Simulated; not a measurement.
# Run report: C2H4MgO, geometry relaxation (part 2 of 2)

C2H4MgO; RKS PBE-D4/def2-SVP.

Geometry of the input (Å):
```
C  0.3909  -0.5869  -0.4054
C  0.6302  0.3346  0.5102
O  -0.2532  1.2003  1.0078
Mg -0.3080  -1.6812  -1.6281
H  0.0248  1.8411  1.6808
H  -1.1779  1.2112  0.7151
H  1.6628  0.3574  0.8686
H  -0.8923  -2.7516  -2.7919
```

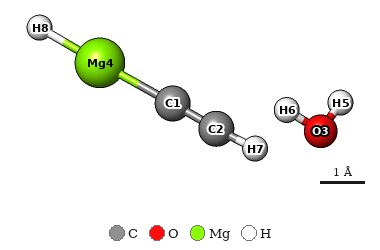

Fig. 1: The geometry at step 20 of the log (ball-and-stick view, seen at a tilt; atoms are numbered from 1 in the order of the input).

**Trajectory as extended XYZ, continued**
```
8
Properties=species:S:1:pos:R:3:forces:R:3 step=8 energy=-9614.54245
C     0.6755   -0.9512   -0.6424   -0.3423  -0.2404  -0.3300
C     1.2112   -0.2218    0.1948    0.5309   0.3418   0.4813
O    -0.2921    1.8420    1.5797   -0.0990   0.1818   0.1326
Mg   -0.3195   -2.0914   -2.0042    0.1014   0.0495   0.0785
H    -0.8053    2.5353    2.0397    0.0637  -0.1197  -0.0878
H    -0.9510    1.4316    0.9887    0.0934  -0.0298   0.0037
H     1.7197    0.4056    0.9297   -0.2804  -0.1111  -0.1906
H    -1.1611   -3.0251   -3.1289   -0.0678  -0.0721  -0.0876
8
Properties=species:S:1:pos:R:3:forces:R:3 step=9 energy=-9614.56508
C     0.6519   -0.9538   -0.6528   -0.1921  -0.1102  -0.1631
C     1.1917   -0.2247    0.1856    0.3014   0.2102   0.2880
O    -0.2657    1.8814    1.6257    0.0151   0.0250   0.0284
Mg   -0.3148   -2.1107   -2.0204    0.0492   0.0142   0.0292
H    -0.8422    2.5489    2.0380   -0.0262   0.0106   0.0004
H    -0.8622    1.4191    1.0073    0.0729  -0.0265  -0.0001
H     1.6688    0.4186    0.9251   -0.1902  -0.0831  -0.1364
H    -1.1502   -3.0538   -3.1513   -0.0301  -0.0402  -0.0463
8
Properties=species:S:1:pos:R:3:forces:R:3 step=11 energy=-9614.59426
C     0.4745   -0.8873   -0.6710   -0.0223  -0.0646  -0.0601
C     1.0573   -0.1806    0.1611    0.0167   0.0312   0.0234
O    -0.1829    1.9199    1.8094   -0.2900   0.3162   0.0963
Mg   -0.3434   -2.1340   -2.0663    0.0071   0.0029   0.0049
H    -0.8571    2.6333    1.8748    0.3253  -0.3614  -0.0913
H    -0.5769    1.2837    1.1807   -0.0409   0.0384   0.0093
H     1.5258    0.4632    0.8977    0.0078   0.0278   0.0105
H    -1.0201   -3.1730   -3.2292   -0.0036   0.0093   0.0071
8
Properties=species:S:1:pos:R:3:forces:R:3 step=12 energy=-9614.61058
C     0.4977   -0.9144   -0.6958   -0.0466  -0.0592  -0.0766
C     1.0290   -0.1701    0.1375    0.0485   0.0970   0.1033
O    -0.1884    1.9011    1.8857   -0.0182  -0.0770   0.0517
Mg   -0.3182   -2.1613   -2.0886    0.0141  -0.0059   0.0010
H    -0.7495    2.6903    1.7966    0.0035   0.1147  -0.0297
H    -0.6254    1.2595    1.2931    0.0098  -0.0485   0.0037
H     1.4394    0.5107    0.8793   -0.0053  -0.0187  -0.0504
H    -1.0073   -3.1909   -3.2506   -0.0058  -0.0025  -0.0029
8
Properties=species:S:1:pos:R:3:forces:R:3 step=13 energy=-9614.62614
C     0.4847   -0.9226   -0.7074    0.0044   0.0270   0.0166
C     0.9797   -0.1487    0.1238   -0.0068  -0.0261  -0.0581
O    -0.2029    1.8867    1.9621    0.1206  -0.2533   0.1636
Mg   -0.2957   -2.1890   -2.1045    0.0032   0.0151   0.0145
H    -0.6391    2.7195    1.7271   -0.0957   0.2074  -0.1460
H    -0.6253    1.2315    1.3732   -0.0390   0.0357   0.0140
H     1.3566    0.5596    0.8563    0.0105   0.0091   0.0020
H    -0.9807   -3.2120   -3.2735    0.0027  -0.0149  -0.0066
8
Properties=species:S:1:pos:R:3:forces:R:3 step=14 energy=-9614.64526
C     0.4750   -0.9253   -0.7452   -0.0136  -0.0008  -0.0136
C     0.9365   -0.1384    0.0923    0.0069   0.0294   0.0074
O    -0.1829    1.8992    2.0272   -0.1541   0.1909  -0.0628
Mg   -0.2749   -2.2125   -2.1378    0.0057  -0.0002   0.0012
H    -0.5087    2.7451    1.6532    0.1317  -0.2257   0.0476
H    -0.7042    1.2365    1.5318    0.0315   0.0232   0.0455
H     1.2709    0.5817    0.8366   -0.0138  -0.0119  -0.0260
H    -0.9345   -3.2613   -3.3010    0.0057  -0.0049   0.0006
8
Properties=species:S:1:pos:R:3:forces:R:3 step=15 energy=-9614.57895 accepted=F
C     0.4594   -0.9128   -0.7707    0.0113   0.0332   0.0262
C     0.8993   -0.1147    0.0682   -0.0155   0.0704   0.0130
O    -0.2426    1.9096    2.1507   -0.3692   1.7448  -1.6254
Mg   -0.2607   -2.2237   -2.1568   -0.0130  -0.0197  -0.0200
H    -0.3645    2.7286    1.5228    0.2973  -1.9504   1.4532
H    -0.7163    1.2158    1.6392    0.0995   0.1709   0.1508
H     1.2075    0.6141    0.8169   -0.0263  -0.0540  -0.0083
H    -0.9047   -3.2919   -3.3131    0.0158   0.0048   0.0105
8
Properties=species:S:1:pos:R:3:forces:R:3 step=17 energy=-9614.66822
C     0.4260   -0.9164   -0.7881    0.0005   0.0020  -0.0040
C     0.8443   -0.1161    0.0597   -0.0096   0.0006  -0.0179
O    -0.1491    1.9471    2.1127   -0.0658   0.0389  -0.0530
Mg   -0.2475   -2.2446   -2.1829   -0.0008   0.0140   0.0115
H    -0.3569    2.7216    1.5529    0.0439  -0.1173   0.0233
H    -0.7205    1.2527    1.7275    0.0354   0.0653   0.0458
H     1.1363    0.6094    0.8172   -0.0141   0.0024  -0.0037
H    -0.8553   -3.3287   -3.3418    0.0105  -0.0059  -0.0021
8
Properties=species:S:1:pos:R:3:forces:R:3 step=18 energy=-9614.68083
C     0.3857   -0.9054   -0.8169   -0.0030   0.0013  -0.0025
C     0.7644   -0.0985    0.0428    0.0018  -0.0008  -0.0132
O    -0.1012    1.9834    2.1513   -0.0349   0.0280  -0.0618
Mg   -0.2298   -2.2574   -2.2125   -0.0051  -0.0038  -0.0046
H    -0.2574    2.6688    1.4719    0.0184  -0.0700   0.0381
H    -0.7207    1.2794    1.8751    0.0191   0.0479   0.0416
H     1.0229    0.6268    0.8133   -0.0049   0.0014   0.0077
H    -0.7867   -3.3720   -3.3679    0.0086  -0.0041  -0.0053
8
Properties=species:S:1:pos:R:3:forces:R:3 step=19 energy=-9614.66907 accepted=F
C     0.3644   -0.9018   -0.8426    0.0065   0.0245   0.0246
C     0.7228   -0.0951    0.0265   -0.0116  -0.0124  -0.0146
O    -0.0585    2.0283    2.1692   -0.6310  -0.1843  -0.6289
Mg   -0.2213   -2.2651   -2.2395    0.0065  -0.0087  -0.0125
H    -0.1960    2.6045    1.3712   -0.0047  -0.5583   0.6266
H    -0.7593    1.3261    2.0616    0.6553   0.7555  -0.0010
H     0.9636    0.6258    0.8083   -0.0253  -0.0196   0.0052
H    -0.7383   -3.3977   -3.3974    0.0043   0.0032   0.0006
8
Properties=species:S:1:pos:R:3:forces:R:3 step=20 energy=-9614.68601
C     0.3684   -0.9127   -0.8341    0.0000   0.0005  -0.0021
C     0.7274   -0.1032    0.0317   -0.0105  -0.0096  -0.0104
O    -0.0597    2.0097    2.1602   -0.0487  -0.0125  -0.0455
Mg   -0.2195   -2.2725   -2.2340   -0.0001   0.0002  -0.0030
H    -0.2340    2.6602    1.4523    0.0149  -0.0408   0.0213
H    -0.7221    1.3170    1.9657    0.0401   0.0599   0.0410
H     0.9675    0.6223    0.8087   -0.0028   0.0063   0.0039
H    -0.7509   -3.3957   -3.3933    0.0073  -0.0039  -0.0052
8
Properties=species:S:1:pos:R:3:forces:R:3 step=21 energy=-9614.68964
C     0.3564   -0.9181   -0.8469    0.0034   0.0033   0.0009
C     0.7012   -0.1061    0.0225   -0.0172  -0.0107  -0.0100
O    -0.0273    2.0278    2.1639   -0.1779  -0.1218  -0.0690
Mg   -0.2113   -2.2826   -2.2505    0.0035   0.0020  -0.0008
H    -0.2127    2.6404    1.4249    0.0050  -0.0585   0.0441
H    -0.7337    1.3547    2.0534    0.1867   0.1916   0.0371
H     0.9285    0.6208    0.8029   -0.0100  -0.0032   0.0021
H    -0.7238   -3.4117   -3.4130    0.0066  -0.0027  -0.0044
8
Properties=species:S:1:pos:R:3:forces:R:3 step=23 energy=-9614.69975
C     0.2931   -0.9632   -0.8855   -0.1796  -0.5459  -0.5785
C     0.5424   -0.1431   -0.0035    0.1594   0.5535   0.5852
O     0.1142    2.0998    2.1682    0.0538   0.0076   0.0213
Mg   -0.1663   -2.3366   -2.3177    0.0064   0.0013  -0.0034
H    -0.1781    2.6346    1.4061   -0.0246  -0.0027  -0.0046
H    -0.6484    1.5092    2.3162   -0.0235   0.0104  -0.0029
H     0.7104    0.5966    0.7820    0.0022  -0.0149  -0.0082
H    -0.5900   -3.4723   -3.5085    0.0057  -0.0092  -0.0090
8
Properties=species:S:1:pos:R:3:forces:R:3 step=24 energy=-9614.70334
C     0.2720   -0.9679   -0.8888   -0.0806  -0.2499  -0.2657
C     0.5239   -0.1436   -0.0026    0.0445   0.1399   0.1473
O     0.1322    2.1082    2.1722    0.0281   0.0500  -0.0348
Mg   -0.1619   -2.3518   -2.3384    0.0175   0.0836   0.0933
H    -0.1777    2.6461    1.4178    0.0136  -0.0180   0.0283
H    -0.6380    1.5355    2.3464   -0.0313  -0.0209   0.0180
H     0.6983    0.5949    0.7828   -0.0124  -0.0066  -0.0050
H    -0.5716   -3.4963   -3.5321    0.0207   0.0219   0.0186
8
Properties=species:S:1:pos:R:3:forces:R:3 step=25 energy=-9614.70780
C     0.2343   -0.9895   -0.9057   -0.0019   0.0085   0.0092
C     0.4682   -0.1578   -0.0182   -0.0064  -0.0091  -0.0089
O     0.1777    2.1177    2.1708    0.0000  -0.0012  -0.0003
Mg   -0.1546   -2.3689   -2.3517   -0.0001  -0.0076  -0.0086
H    -0.1641    2.6653    1.4384    0.0034   0.0011   0.0007
H    -0.6049    1.5874    2.4152    0.0076   0.0049   0.0057
H     0.6314    0.5848    0.7658   -0.0083   0.0051   0.0038
H    -0.5106   -3.5140   -3.5574    0.0056  -0.0017  -0.0017
8
Properties=species:S:1:pos:R:3:forces:R:3 step=26 energy=-9614.69770 accepted=F
C     0.1718   -1.0224   -0.9353    0.0293   0.1402   0.1460
C     0.3538   -0.1793   -0.0441   -0.0414  -0.0913  -0.1015
O     0.2713    2.1302    2.1652   -0.9493  -0.3626   0.2997
Mg   -0.1246   -2.4079   -2.3919   -0.0111  -0.0388  -0.0394
H    -0.1333    2.6936    1.4737    0.0972  -0.0438   0.0681
H    -0.5390    1.6995    2.5619    0.8584   0.4049  -0.3745
H     0.4821    0.5724    0.7394    0.0087  -0.0123  -0.0032
H    -0.4048   -3.5611   -3.6117    0.0082   0.0037   0.0046
8
Properties=species:S:1:pos:R:3:forces:R:3 step=27 energy=-9614.70929
C     0.1894   -1.0035   -0.9172    0.0132   0.0637   0.0672
C     0.3937   -0.1651   -0.0273   -0.0369  -0.0552  -0.0530
O     0.2301    2.1392    2.1819   -0.1068  -0.0410  -0.0269
Mg   -0.1416   -2.3908   -2.3719    0.0031  -0.0060  -0.0059
H    -0.1398    2.6926    1.4665    0.0335  -0.0104   0.0254
H    -0.5485    1.6141    2.4550    0.0685   0.0480   0.0092
H     0.5362    0.5825    0.7570    0.0199  -0.0064  -0.0241
H    -0.4421   -3.5441   -3.5867    0.0054   0.0075   0.0081
8
Properties=species:S:1:pos:R:3:forces:R:3 step=29 energy=-9614.71027
C     0.1782   -1.0065   -0.9238    0.0054   0.0166   0.0146
C     0.3798   -0.1671   -0.0355   -0.0161  -0.0178  -0.0187
O     0.2435    2.1226    2.1706   -0.1815  -0.0449   0.0076
Mg   -0.1362   -2.3957   -2.3785   -0.0037  -0.0070  -0.0021
H    -0.1350    2.6981    1.4773    0.0469  -0.0112   0.0209
H    -0.5497    1.6449    2.4902    0.1382   0.0593  -0.0209
H     0.5241    0.5815    0.7472    0.0053   0.0053   0.0009
H    -0.4274   -3.5528   -3.5903    0.0056  -0.0002  -0.0023
8
Properties=species:S:1:pos:R:3:forces:R:3 step=30 energy=-9614.71127
C     0.1588   -1.0094   -0.9304   -0.0012  -0.0048  -0.0050
C     0.3543   -0.1684   -0.0426   -0.0046   0.0071   0.0069
O     0.2561    2.1225    2.1719    0.0007   0.0009  -0.0018
Mg   -0.1348   -2.4043   -2.3844    0.0004  -0.0021  -0.0028
H    -0.1224    2.7038    1.4849   -0.0006  -0.0063   0.0083
H    -0.5335    1.6642    2.5179    0.0038   0.0079  -0.0034
H     0.4983    0.5809    0.7398   -0.0011  -0.0022  -0.0026
H    -0.3995   -3.5643   -3.5999    0.0025  -0.0003   0.0003
8
Properties=species:S:1:pos:R:3:forces:R:3 step=31 energy=-9614.71175
C     0.1279   -1.0161   -0.9415    0.0023   0.0030   0.0024
C     0.3068   -0.1718   -0.0530   -0.0093   0.0010   0.0005
O     0.2856    2.1252    2.1744   -0.0120  -0.0163   0.0058
Mg   -0.1260   -2.4174   -2.3977   -0.0002  -0.0001   0.0018
H    -0.1027    2.7193    1.5040   -0.0072  -0.0083   0.0109
H    -0.5023    1.6916    2.5556    0.0187   0.0227  -0.0179
H     0.4421    0.5794    0.7295    0.0054  -0.0068  -0.0076
H    -0.3542   -3.5851   -3.6142    0.0024   0.0047   0.0042
```

**Key numbers**

- outcome: converged
- total energy: −9614.7118 eV
- mean-field energy: −9614.6208 eV
- dispersion energy: −0.0910 eV
- SCF solution under orbital rotations: stable
- largest force (length of the vector) at the end: 0.034 eV/Å
- dipole moment: 2.08 D
- wall time: 94 s (CPU time 2.9 min)
- peak memory: 0.37 GiB

Hardware: 2 threads of AMD EPYC 7571. The host was shared, and the program was a development build.
